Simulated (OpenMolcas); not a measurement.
**NO (charge +1): single-point calculation**

The run: single-point calculation of NO (nitrosyl), charge +1. Method and program: CCSD(T)/pcseg-3, RHF (OpenMolcas 26.06).

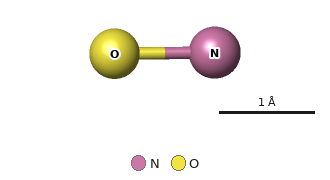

Fig. 1: The structure as given in the input (ball-and-stick view, seen on its broad side).

## Input
```
&GATEWAY
BasLib=$CurrDir
Coord
2
bohr
N      0.00000000     0.00000000     0.00000000
O      0.00000000     0.00000000     2.00919461
Basis=pcseg-3
Group=NoSym
&SEWARD
High
&SCF
Charge=1
PrOrbitals=1 1
&CHCC
Frozen=2
&CHT3
Frozen=2
```

Run on 1 thread of Arm Neoverse V1, 24 GiB of memory available, shared host.

Launched with:
```bash
export MOLCAS_MEM=1860
pymolcas job.inp > job.log
```

## The program's output
```
--- Start Module: gateway ---

                                              &GATEWAY

                       available to each process: 1.9 GB of memory, 1 thread

 Basis Set     1 Label: N.PCSEG-3
 Basis set is read from library:.
 basistype.tbl is not found

 Basis Set     2 Label: O.PCSEG-3
 Basis set is read from library:.
 basistype.tbl is not found

++    Symmetry information:
      ---------------------

                    Character Table for C1

                             E
                    a        1  x, y, xy, Rz, z, xz, Ry, yz, Rx, I
--

++    Basis set information:
      ----------------------

      Basis set label: N.PCSEG-3.........

      Electronic valence basis set:
      ------------------
      Associated Effective Charge   7.000000 au
      Associated Actual Charge      7.000000 au
      Nuclear Model: Point charge

      Shell  nPrim  nBasis  Cartesian Spherical Contaminant
         s      15       5        X
         p       9       4        X
         d       4       4                 X
         f       2       2                 X
         g       1       1                 X

      Basis set label: O.PCSEG-3.........

      Electronic valence basis set:
      ------------------
      Associated Effective Charge   8.000000 au
      Associated Actual Charge      8.000000 au
      Nuclear Model: Point charge

      Shell  nPrim  nBasis  Cartesian Spherical Contaminant
         s      15       5        X
         p       9       4        X
         d       4       4                 X
         f       2       2                 X
         g       1       1                 X
--

++    Molecular structure info:
      -------------------------

                    ************************************************
                    **** Cartesian Coordinates / bohr, angstrom ****
                    ************************************************

     Center  Label                x              y              z                     x              y              z
        1      N1               0.000000       0.000000       0.000000              0.000000       0.000000       0.000000
        2      O2               0.000000       0.000000       2.009195              0.000000       0.000000       1.063220
--

            Nuclear Potential Energy             27.87186454 au

--- Stop Module: gateway /rc=_RC_ALL_IS_WELL_ ---

--- Start Module: seward ---

                                              &SEWARD

                       available to each process: 1.9 GB of memory, 1 thread

               SEWARD will generate:
                  Multipole Moment integrals up to order  2
                  Kinetic Energy integrals
                  Nuclear Attraction integrals (point charge)
                  One-Electron Hamiltonian integrals
                  Velocity integrals
                  Orbital angular momentum around (  0.0000   0.0000   1.0713 )
                  Velocity quadrupole around (  0.0000   0.0000   1.0713 )
                  Cholesky decomposed two-electron repulsion integrals
                   - CD Threshold:   1.00E-08

                   Integrals are discarded if absolute value <: 1.00E-40
                   Integral cutoff threshold is set to       <: 1.00E-40

            Nuclear Potential Energy             27.87186454 au

      Basis set specifications :
      Symmetry species         a
      Basis functions          120

--- Stop Module: seward /rc=_RC_ALL_IS_WELL_ ---
--- Module seward spent 5 seconds ---

--- Start Module: scf ---

                                                &SCF

                       available to each process: 1.9 GB of memory, 1 thread

++    Input section:
      --------------

      Header of the integral files:

      Cartesian coordinates in angstrom:
      -----------------------------------------------------
      No.  Label        X            Y            Z
      -----------------------------------------------------
       1   N1         0.00000000   0.00000000   0.00000000
       2   O2         0.00000000   0.00000000   1.06322000
      -----------------------------------------------------
      Nuclear repulsion energy =   27.87186454
--

++    Orbital specifications:
      -----------------------

      Symmetry species               1
                                     a
      Frozen orbitals                0
      Aufbau                         7
      Start temperature = 0.500
      End temperature   = 0.010
      Temperature Factor= 0.460
      Deleted orbitals               0
      Total number of orbitals     120
      Number of basis functions    120
--

      Molecular charge                           1.000

++    Optimization specifications:
      ----------------------------

      SCF Algorithm: LK-Cholesky
      LK screening threshold:                     4.50E-02
      Local-Exchange (LK) algorithm.
       - the density matrix is decomposed
      The actual AO density is used
      Number of density matrices in core                 5
      Maximum number of NDDO SCF iterations            400
      Maximum number of HF SCF iterations              400
      Threshold for SCF energy change             1.00E-09
      Threshold for density matrix                1.00E-04
      Threshold for Fock matrix                   1.50E-04
      Threshold for linear dependence             1.00E-09
      Threshold at which DIIS is turned on        1.50E-01
      Maximum depth in the DIIS procedure                5
      Maximum depth in the BFGS Hessian update          30
      Threshold at which QNR/C2DIIS is turned on  7.50E-02
      Threshold for Norm(delta) (QNR/C2DIIS)      1.00E-03
      All orbitals punched on: SCFORB
--

      Input vectors read from INPORB
      Orbital file label: *Guess orbitals

++ Convergence information
                                   SCF        iterations: Energy and convergence statistics

Iter     Tot. SCF        One-elec.       Two-elec.     Energy      Max Dij or  Max Fij      DNorm      TNorm      AccCon     Time
         Energy          Energy          Energy        Change      Delta Norm                                                in Sec.
   1  -125.852583677  -220.777459282    67.053011068   0.00E+00    1.41E-01*   3.38E+00*    4.29E+00   1.15E+02   None         1.
   2  -127.291815730  -222.316240007    67.152559739  -1.44E+00*   4.00E-01*   2.88E-01*    2.43E+01   1.16E+02   EDIIS        1.
   3  -128.354951064  -224.219007020    67.992191419  -1.06E+00*   5.85E-01*   4.44E-01*    3.61E+00   1.17E+02   EDIIS        0.
   4  -128.565131183  -226.230292227    69.793296506  -2.10E-01*   1.74E-01*   3.53E-01*    3.67E+00   1.18E+02   EDIIS        0.
   5  -128.944953249  -224.454532989    67.637715202  -3.80E-01*   1.96E-01*   1.43E-01*    3.54E+00   1.17E+02   EDIIS        0.
   6  -128.944656623  -225.339018726    68.522497566   2.97E-04*   7.39E-03*   6.64E-02*    3.56E+00   1.17E+02   EDIIS        0.

       Fermi aufbau procedure completed!
      nOcc=    7

   7  -128.974935448  -224.931609552    68.084809566  -3.03E-02*   3.67E-03*   1.81E-03*    3.55E+00   1.17E+02   c2DIIS       0.
   8  -128.974990999  -224.935616601    68.088761065  -5.56E-05*   1.51E-03*   1.03E-03*    3.55E+00   1.17E+02   QNRc2DIIS    0.
   9  -128.974998419  -224.931409457    68.084546500  -7.42E-06*   1.30E-03*   8.03E-04*    3.54E+00   1.17E+02   QNRc2DIIS    0.
  10  -128.975001280  -224.935091736    68.088225918  -2.86E-06*   1.47E-04    1.09E-04     3.54E+00   1.17E+02   QNRc2DIIS    0.
  11  -128.975001371  -224.934619492    68.087753583  -9.07E-08*   6.49E-05    3.08E-05     3.54E+00   1.17E+02   QNRc2DIIS    0.
  12  -128.975001380  -224.934647973    68.087782056  -9.21E-09*   1.81E-06    1.27E-06     3.54E+00   1.17E+02   QNRc2DIIS    0.
  13  -128.975001380  -224.934626829    68.087760911  -1.39E-11    2.67E-07    2.17E-07     3.54E+00   1.17E+02   QNRc2DIIS    0.

       Convergence after  13 Iterations
--

 *****************************************************************************************************************************
 *                                             SCF/KS-DFT Program, Final results                                             *
 *                                                       Final Results                                                       *
 *****************************************************************************************************************************

::    Total SCF energy                               -128.9750013800
      One-electron energy                            -224.9346268290
      Two-electron energy                              68.0877609112
      Nuclear repulsion energy                         27.8718645378
      Kinetic energy (interpolated)                   128.6937229241
      Virial theorem                                    1.0021856424
      Total spin, S(S+1)                                0.0000000000
      Total spin, S                                     0.0000000000
      Max non-diagonal density matrix element           0.0000002119
      Max non-diagonal Fock matrix element              0.0000000101

      All orbitals with orbital energies smaller than  E(LUMO)+0.5 are printed

++    Molecular orbitals:
      -------------------

      Title: SCF orbitals

      Molecular orbitals for symmetry species 1: a

          Orbital            1         2         3         4         5         6         7         8         9        10
          Energy          -21.2057  -16.2354   -2.1513   -1.3487   -1.1496   -1.1496   -1.1392   -0.2795   -0.2795   -0.0534
          Occ. No.          2.0000    2.0000    2.0000    2.0000    2.0000    2.0000    2.0000    0.0000    0.0000    0.0000

          Orbital           11        12        13        14        15        16
          Energy           -0.0397   -0.0397   -0.0211    0.0396    0.0746    0.0746
          Occ. No.          0.0000    0.0000    0.0000    0.0000    0.0000    0.0000

--

++    Molecular charges:
      ------------------

      Mulliken charges per centre and basis function type
      ---------------------------------------------------

                N1      O2
      1s       3.6352  3.8233
      2px      0.6613  1.2581
      2pz      1.0900  1.3913
      2py      0.6613  1.2581
      3d2+     0.0000  0.0000
      3d1+     0.0400  0.0327
      3d0      0.0232  0.0319
      3d1-     0.0400  0.0327
      3d2-     0.0000  0.0000
      4f3+     0.0000  0.0000
      4f2+    -0.0000  0.0000
      4f1+     0.0033  0.0037
      4f0      0.0015  0.0028
      4f1-     0.0033  0.0037
      4f2-     0.0000  0.0000
      4f3-     0.0000  0.0000
      5g4+     0.0000  0.0000
      5g3+     0.0000  0.0000
      5g2+     0.0000 -0.0000
      5g1+     0.0004  0.0004
      5g0      0.0005  0.0004
      5g1-     0.0004  0.0004
      5g2-     0.0000 -0.0000
      5g3-     0.0000  0.0000
      5g4-     0.0000  0.0000
      Total    6.1603  7.8397

      N-E      0.8397  0.1603

      Total electronic charge=   14.000000

      Total            charge=    1.000000
--

++    Molecular properties:
      ---------------------

      Charge (e):
                      =    1.0000
      Dipole Moment (debye):
      Origin of the operator (angstrom)=    0.0000    0.0000    0.5669
                   X=  1.7968E-13               Y=  2.6083E-13               Z= -6.4479E-01           Total=  6.4479E-01
      Center of Charge (angstrom)
                     X=    0.00000000               Y=    0.00000000               Z=    0.43266647
      Quadrupole Moment (debye*angstrom):
      Origin of the operator (angstrom)=    0.0000    0.0000    0.5669
                  XX= -7.8486E+00              XY=  1.0695E-16              XZ= -2.7975E-13              YY= -7.8486E+00
                  YZ= -1.4267E-13              ZZ= -7.1517E+00
      In traceless form (debye*angstrom)
                  XX= -3.4844E-01              XY=  1.6043E-16              XZ= -4.1963E-13              YY= -3.4844E-01
                  YZ= -2.1400E-13              ZZ=  6.9687E-01
--

--- Stop Module: scf /rc=_RC_ALL_IS_WELL_ ---
--- Module scf spent 5 seconds ---

--- Start Module: chcc ---

                                               &CHCC

                       available to each process: 1.9 GB of memory, 1 thread

  Serial run
 Number of Cholesky vectors      1289 on node (host)
 Max Size              :     232497285 in r*8 Words,   1773.8 Mb,  1.7 Gb

 None of OnTheFly/PreCalculate
 algorithm was selected. Using
 default: PreCalculate (1)

     Cholesky Based Closed-Shell CCSD code

 ---------------------------------------------------
 Frozen Orbitals                   :         2
 Occupied Orbitals                 :         5
 Virtual Orbitals                  :       113
 Total number of Cholesky Vectors  :      1289
 ---------------------------------------------------
 Large Virtual Segmentation        :  auto
 Small Vectors Segmentation        :  auto
 Cholesky Vectors Segmentation     :       200
 ---------------------------------------------------
 Generate Scratch Files?                :  Yes
 Precalculate (1) / On-the-Fly (0) Alg. :    1
 3 and 4-ext. MO integrals distribute?  :    1
 Parallel Join of varios MO integrals   :    2
 ---------------------------------------------------
 Convergence Threshold             :  1.00E-06
 Maximum number of Iterations      :        40
 ---------------------------------------------------
 Lun Number for Aux. Matrixes      :        13
 BLAS/FTN Matrix Handling          :         1
 Start from RstFil ?               :        No
 Print level                       :         1
 ---------------------------------------------------

 ===============================
 Autogenerating segmentation
 Nprocs:        1

 Final segmentation (Large/Small/Cholesky):    2   1     200
 ===============================

 Real Allocated Memory :      41222783 in r*8 Words,    314.5 Mb,314.5 Gb

 E2 MP2    : -0.427058980584
 E2 ss     : -0.107375708285
 E2 os     : -0.319683272299

  V4 ints compressing factor:    5.7254831667894832
  Generation of integrals (Reord_chcc) done

 ------------------------
 Starting CCSD iterations
 ------------------------

                   CCSD Energy      Difference

 Iteration :   1 -0.396921184258
 Iteration :   2 -0.418630581113  0.021709396856
 Iteration :   3 -0.414354020630 -0.004276560483
 Iteration :   4 -0.417324136744  0.002970116115
 Iteration :   5 -0.416675870119 -0.000648266625
 Iteration :   6 -0.417213689259  0.000537819139
 Iteration :   7 -0.417101624631 -0.000112064627
 Iteration :   8 -0.417214547610  0.000112922979
 Iteration :   9 -0.417194224186 -0.000020323424
 Iteration :  10 -0.417219808050  0.000025583864
 Iteration :  11 -0.417216254272 -0.000003553778
 Iteration :  12 -0.417222296503  0.000006042230
 Iteration :  13 -0.417221760822 -0.000000535681

  Final CCSD energy decomposition
 E1 CCSD energy :  0.000000000000
 E2 CCSD energy : -0.417221760822
 E2 CCSD ss     : -0.087753726091
 E2 CCSD os     : -0.329468034730

--- Stop Module: chcc /rc=_RC_ALL_IS_WELL_ ---
--- Module chcc spent 4 minutes 32 seconds ---

--- Start Module: cht3 ---

                                               &CHT3

                       available to each process: 1.9 GB of memory, 1 thread

     Cholesky Based Closed-Shell (T) code

 --------------------------------------------------
 Frozen Orbitals                   :         2
 Occupied Orbitals                 :         5
 Virtual Orbitals                  :       113
 Total number of Cholesky Vectors  :      1289
 --------------------------------------------------
 Large Virtual Segmentation        :         2
 --------------------------------------------------
 Generate Triples Scratch Files?        :   Yes
 Stop after Scratch Files generation?   :   No
 --------------------------------------------------
 Calculating full loop A
 Calculating full loop B
 --------------------------------------------------
 Lun Number for Aux. Matrixes      :        13
 Print level                       :         1
 --------------------------------------------------

 Memory available for (T) calc =     232496663 in r*8 Words   1773.8 Mb  1.7 Gb
 Serial run

  Starting triply with blocked virtuals algorithm

  Virtual orbitals will be treated in blocks of:  113

Number of steps in loopa :      1
Number of steps in loopb :      1

 Creating KMAT, LMAT Scratch Integral Files-----------------------------

 FN,LU=KMATBA                   98
 Create of Integrals done-------------------------------------------------

 # of tasks to be parallelized in t3loop a =                     1
Tsk, nga, ngb, ngc, inc =     1   1   1   1 -.0009172552876143237 0.0000934925427016391      0.2 CPU [s]      0.2 Wall [s]
 t3loopa finished

 Spin case AAA done:  2.2000E-01 CPU [s]  2.4000E-01 Wall [s]

 # of tasks to be parallelized in t3loopb =                     1
Tsk, nga, ngb, ngc, inc =     1   1   1   1 -.0216862269413626227 0.0016915652704546284      3.0 CPU [s]      3.1 Wall [s]
 t3loopb finished

 Spin case AAB done:  3.0100E+00 CPU [s]  3.1000E+00 Wall [s]

 T2-W-T3 contribution from current amplitudes  -2.2603482229E-02

 5th order noniterative E[5] ST correction   1.6915652705E-03

 *************************************************

 Final Results :

   (T)     corr. = -0.020911916959
   CCSD(T) corr. = -0.438133677780

 *************************************************

 sorting cpu & wall        0.078        0.082 (min);   cpu/wall= 0.949
 aaa     cpu & wall        0.004        0.004 (min);   cpu/wall= 0.917
 aab     cpu & wall        0.050        0.052 (min);   cpu/wall= 0.971
 total   cpu & wall        0.132        0.138 (min);   cpu/wall= 0.957
--- Stop Module: cht3 /rc=_RC_ALL_IS_WELL_ ---
--- Module cht3 spent 8 seconds ---

.##################.
.# Happy landing! #.
.##################.

    Timing: Wall=292.60 User=289.83 System=2.73
```

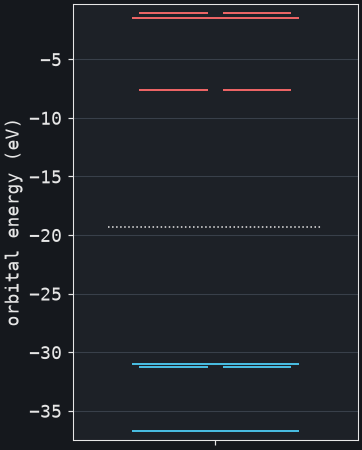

Fig. 2: Orbital energies near the frontier (SCF reference); the dotted line parts filled from empty levels, and levels within 0.02 eV of each other stand side by side. Highest filled −31.00 eV, lowest empty −7.61 eV, 23.39 eV apart.

## Key numbers

```csv
quantity,value
outcome,converged
total energy,−129.413135 hartree
SCF energy,−128.975001 hartree
MP2 energy,−129.402060 hartree
CCSD energy,−129.392223 hartree
correlation energy,−0.438134 hartree
(T) correction,−0.020912 hartree
basis functions,120
HOMO of the SCF reference,−31.00 eV
LUMO of the SCF reference,−7.61 eV
wall time,4.9 min
peak memory,0.36 GiB
```
